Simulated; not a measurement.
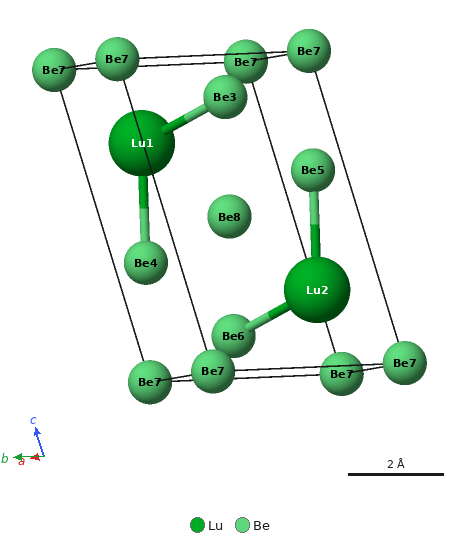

Fig. 1: The input geometry (ball-and-stick view of the cell of the calculation, seen at an oblique angle; atoms are numbered from 1 in the order of the input). An atom can appear more than once, as a periodic image.

Run report: LuBe$_{3}$, single-point calculation

The run: single-point calculation of LuBe$_{3}$ (8 atoms in the cell). Method and program: DFT PBE, scalar-relativistic, plane waves, PAW, no spin polarisation.

The structure was made by a generator, so it may or may not be a known phase. Figures and captions count atoms from 1; the log counts them from 0 in places.

**Input file**
```yaml
crystal:
  lattice:
    - [0.0, 2.9381607781, 2.9381607781]
    - [2.9381607781, 2.9381607781, 0.0]
    - [-2.9381607781, 5.8763215562, -2.9381607781]
  atoms:
    - { symbol: Lu, position: [0.75, 0.75, 0.75] }
    - { symbol: Lu, position: [0.25, 0.25, 0.25] }
    - { symbol: Be, position: [0.375, 0.375, 0.875] }
    - { symbol: Be, position: [0.875, 0.875, 0.375] }
    - { symbol: Be, position: [0.125, 0.125, 0.625] }
    - { symbol: Be, position: [0.625, 0.625, 0.125] }
    - { symbol: Be, position: [0.0, 0.0, 1.0] }
    - { symbol: Be, position: [0.5, 0.5, 0.5] }
basis:
  ecutwfc: 420
kpoints:
  mp_grid: { grid: [6, 6, 6] }
hamiltonian:
  xc: pbe
scf:
  occupations: { method: gaussian, width: 0.2 }
  lower_state_search: "off"
output:
  forces: true
  stress: true
  eigenvalues: true
```

Run on 1 thread of Intel Xeon @ 2.50GHz (Skylake/Cascade Lake), 189 GiB of memory available, shared host.

Launched with:
```bash
dft run input.yaml --threads 1 --pin off --max-ram 2560MiB --backend cpu --events-out ev --progress --plain --runs-dir out
```

**Log**
```
Engine: dft, x86_64-unknown-linux-gnu
Pseudopotentials: kind: paw
Pseudopotential: Lu, paw, valence charge 25, recommended cutoff 420 eV (normal), Lu.paw
Pseudopotential: Be, paw, valence charge 2, recommended cutoff 420 eV (normal), Be.paw
Functional definition: PBE
  parameter kappa = 0.804
  parameter beta = 0.06672455060314922
  exchange = pbe_x(kappa = kappa, mu = beta*pi^2/3)
  correlation = pbe_c(beta = beta)
Crystal: 8 atoms, lattice volume = 101.458 Å³
Basis set: ecut = 420 eV, 1943 PW (Γ), exchange–correlation on 60×60×100 points (8 copies of the dense FFT grid, shifted against one another)
Bands: 39, of which v1, the nominal top of the filled ones, is band 31 counted from 1 (30 counted from 0)
Symmetry: 24 space group operations
Space group: Fm-3m (ITA 225), of the structure as read, at distance tolerance 4.7e-5 Å
k-points: 32 of 216
Non-local potential: Lu, projectors of the file, l = 0: 3, l = 1: 2, l = 2: 2, l = 3: 3
Non-local potential: Be, projectors of the file, l = 0: 2, l = 1: 2, l = 2: 1
PAW form: soft (Blöchl's): semilocal exchange-correlation on the pseudo side does not see the compensation charge
PAW one-centre angular grid: Lu, 590 points (default); XC on 64 Gauss nodes
PAW one-centre angular grid: Be, 110 points (default); XC on 64 Gauss nodes
Initial density: superposition of atomic densities (neutral atoms: chi_scale 0, normalization atom), corrected by the library's trained network
Initial wavefunctions: pseudopotential atomic-orbital guess
Functional: x = pbe(κ = 0.804, μ = 0.2195149727645171), c = pbe(β = 0.06672455060314922)
SCF iter   1: F=—  HF=-30020.287379 eV  |F-HF|=—  |Δ(HF+E_count)|=         —  Δρ=2.10e-3  dr2=7.56e-3  ethr=1.77e-3  ⟨swp⟩=10.2  Hψ=6889  notcnv=0
preconditioner: auto → Kerker (q_TF=auto, 2.513 Å⁻¹)  [metal: Δε(μ)=0.128 eV  Ē_g=11.204 eV  σ=0.200 eV  W_gap=0.34  n_scr=28 (ndim 8)  ℏωp=28.1 eV  f_vac=0.000  D(μ)=1.52/eV (n_scr^D=2)]
SCF iter   2: F=—  HF=-30020.282889 eV  |F-HF|=—  |Δ(HF+E_count)|=   4.49e-3  Δρ=1.22e-3  dr2=2.56e-3  ethr=1.22e-5  ⟨swp⟩=2.9  Hψ=2882  notcnv=0
SCF iter   3: F=—  HF=-30020.283424 eV  |F-HF|=—  |Δ(HF+E_count)|=   5.36e-4  Δρ=1.07e-3  dr2=1.20e-3  ethr=4.13e-6  ⟨swp⟩=3.4  Hψ=2850  notcnv=0
SCF iter   4: F=—  HF=-30020.282175 eV  |F-HF|=—  |Δ(HF+E_count)|=   1.25e-3  Δρ=2.17e-4  dr2=2.62e-5  ethr=1.94e-6  ⟨swp⟩=3.1  Hψ=2623  notcnv=0
SCF iter   5: F=—  HF=-30020.282175 eV  |F-HF|=—  |Δ(HF+E_count)|=   1.04e-7  Δρ=1.00e-4  dr2=8.17e-6  ethr=4.22e-8  ⟨swp⟩=2.9  Hψ=2423  notcnv=0
SCF iter   6: F=—  HF=-30020.282141 eV  |F-HF|=—  |Δ(HF+E_count)|=   3.42e-5  Δρ=3.70e-5  dr2=3.70e-7  ethr=1.32e-8  ⟨swp⟩=2.0  Hψ=1967  notcnv=0
SCF iter   7: F=—  HF=-30020.282142 eV  |F-HF|=—  |Δ(HF+E_count)|=   7.24e-7  Δρ=1.28e-5  dr2=5.78e-8  ethr=1.61e-10  ⟨swp⟩=14.0  Hψ=8725  notcnv=0
SCF iter   8: F=-30020.282142 eV  HF=-30020.282142 eV  |F-HF|=1.08e-9  |Δ(HF+E_count)|=   2.08e-9  Δρ=3.92e-6  dr2=4.25e-9  ethr=9.32e-11  ⟨swp⟩=5.6  Hψ=5539  notcnv=0
SCF 1 converged in 8 iterations: F = -30020.282142 eV  dr2 = 4.25e-9
  greatest PAW one-centre occupation: 0.998 electrons in one spin orbital (limit 2), on the Lu atom at site 1 (counted from 0), in its partial waves of l = 0
```

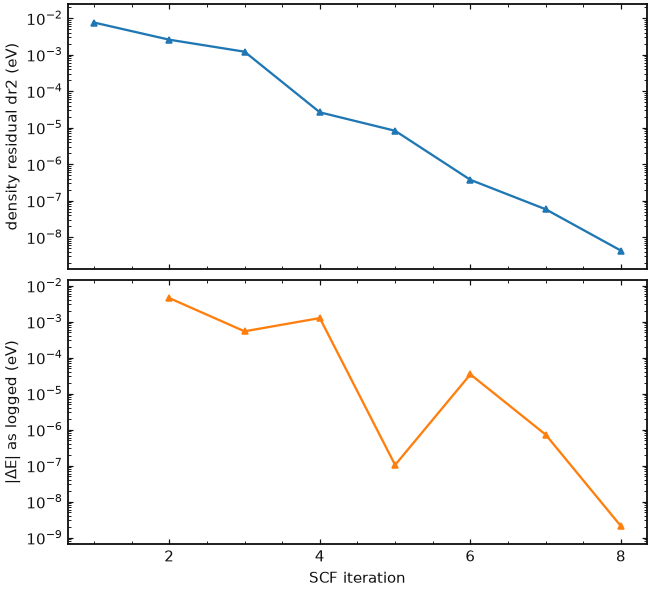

Fig. 2: Convergence of the self-consistent field: density residual dr2 and size of the energy change against the SCF iteration. The residual falls at every step.

```
SCF converged after 8 iterations
Free energy (F): -30020.282142 eV
Harris-Foulkes:  -30020.282142 eV  (|F-HF|=1.08e-9)
Internal energy: -30020.251736 eV  (E = F + TS)
E sigma→0 (E₀):  -30020.266939 eV
Entropy (-TS):   -0.030406 eV (-3.801 meV/atom)
Fermi energy:    11.279541 eV
--- Per-component energies (eV) ---
  E_band       = -11.660206
  E_kinetic    = 964.143017
  E_local      = -15054.379759  (includes V_loc(G=0)·N_el)
  E_nonlocal   = 1174.540569
  E_hartree    = 6426.137353
  E_xc         = -556.042444
  E_vxc        = -643.027690  (∫ρ·V_xc dr)
  E_paw        = -15105.105252  (= ΣΔE_a)
  E_vpaw       = 694.782232  (= ΣTr[D̂ρ^β])
  E_aug_tail   = 0.000053  (compensation charges beyond the density's cutoff)
  E_ewald      = -7869.545273
  E_smearing   = -0.030406  (= −TS)
  E_closure    = -0.000000  (closes the sum)
  Σ components = -30020.282142   (vs F -30020.282142, Δ=0.00e0)
--- Forces (eV/Å), atoms counted from 1 ---
  atom   1  Lu     0.00000000     0.00000000     0.00000000
  atom   2  Lu     0.00000000     0.00000000     0.00000000
  atom   3  Be    -0.00106200     0.00106200    -0.00106200
  atom   4  Be    -0.00106200     0.00106200    -0.00106200
  atom   5  Be     0.00106200    -0.00106200     0.00106200
  atom   6  Be     0.00106200    -0.00106200     0.00106200
  atom   7  Be    -0.00000000     0.00000000    -0.00000000
  atom   8  Be    -0.00000000     0.00000000    -0.00000000
  max |Σ_I F_I| component: 1.08e-18 eV/Å
--- Stress (GPa, compression-positive) ---
       -0.071479       0.032783      -0.032783
        0.032783      -0.071479       0.032783
       -0.032783       0.032783      -0.071479
  P = ⅓ Tr σ = -0.0715 GPa (-0.715 kbar)
--- Band table (eV; the first three rows and the last of 32) ---
  k-point 0: bands = ["-44.0288", "-44.0265", "-14.9040", "-14.8128", "-14.8128", "-14.7959", "-14.7959", "-14.7957", "2.8119", "5.4218", "6.2947", "6.9849", "6.9991", "7.0124", "7.0128", "7.0128", "7.0237", "7.0237", "7.0522", "7.0642", "7.0642", "7.0745", "7.0746", "7.0746", "7.0757", "9.4370", "9.4370", "9.7368", "9.7368", "9.7368", "13.4916", "13.5377", "13.5402", "13.5402", "13.7977", "13.7977", "13.8547", "13.8547", "14.3696"]
  k-point 1: bands = ["-44.0286", "-44.0267", "-14.8968", "-14.8117", "-14.8117", "-14.8031", "-14.7970", "-14.7970", "2.9104", "4.9482", "6.7643", "6.9864", "6.9989", "7.0123", "7.0151", "7.0151", "7.0257", "7.0257", "7.0605", "7.0605", "7.0708", "7.0708", "7.0745", "7.0756", "7.0757", "9.4966", "9.4966", "9.5234", "9.7737", "9.7737", "12.8129", "12.8129", "13.1909", "13.1909", "13.5777", "13.6372", "14.5682", "14.7321", "14.7321"]
  k-point 2: bands = ["-44.0282", "-44.0271", "-14.8772", "-14.8231", "-14.8086", "-14.8086", "-14.8001", "-14.8001", "3.1999", "4.2656", "6.9903", "6.9974", "7.0063", "7.0122", "7.0214", "7.0214", "7.0303", "7.0303", "7.0527", "7.0527", "7.0614", "7.0614", "7.0748", "7.0754", "7.5849", "8.9960", "9.6484", "9.6484", "9.8346", "9.8346", "12.2746", "12.2746", "12.5237", "12.5237", "13.7302", "13.7794", "15.0339", "15.9163", "15.9163"]
  k-point 31: bands = ["-44.0260", "-44.0260", "-14.8783", "-14.8783", "-14.8600", "-14.8600", "-14.8274", "-14.8274", "6.4090", "6.4090", "6.7321", "6.7321", "7.0151", "7.0151", "7.0299", "7.0299", "7.0356", "7.0356", "7.0424", "7.0424", "7.0459", "7.0459", "7.0643", "7.0643", "7.1344", "7.1344", "7.8985", "7.8985", "9.4235", "9.4235", "11.3711", "11.3711", "12.6299", "12.6299", "14.3935", "14.3935", "15.1800", "15.1800", "16.1603"]
```

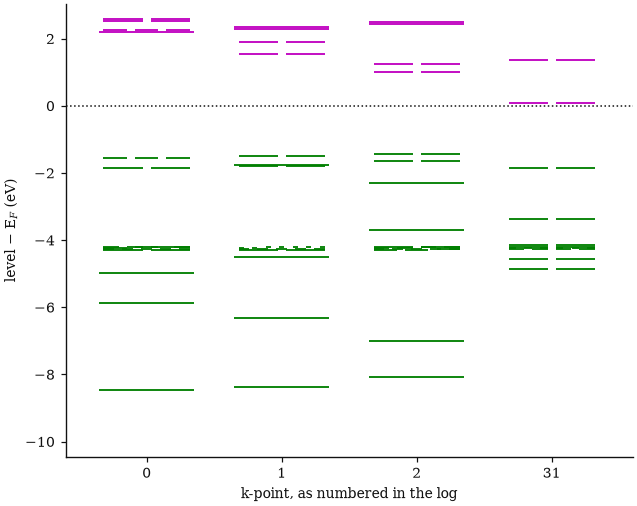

Fig. 3: Kohn–Sham levels near the Fermi level (dotted) at the few k-points that the log prints; levels within 0.02 eV of each other stand side by side. The system is metallic on the full mesh.

**Results in brief**

| quantity | value |
| --- | --- |
| outcome | converged |
| space group (tolerance 0.01 Å) | Fm-3m (225) |
| electrons treated | 62 |
| free energy | −30020.2821 eV |
| Fermi energy | 11.280 eV |
| gap on the k-point mesh | none (metallic) |
| pressure | −0.07 GPa |
| largest force (length of the vector) | 0.002 eV/Å |
| wall time | 17 s |
| peak memory | 0.43 GiB |
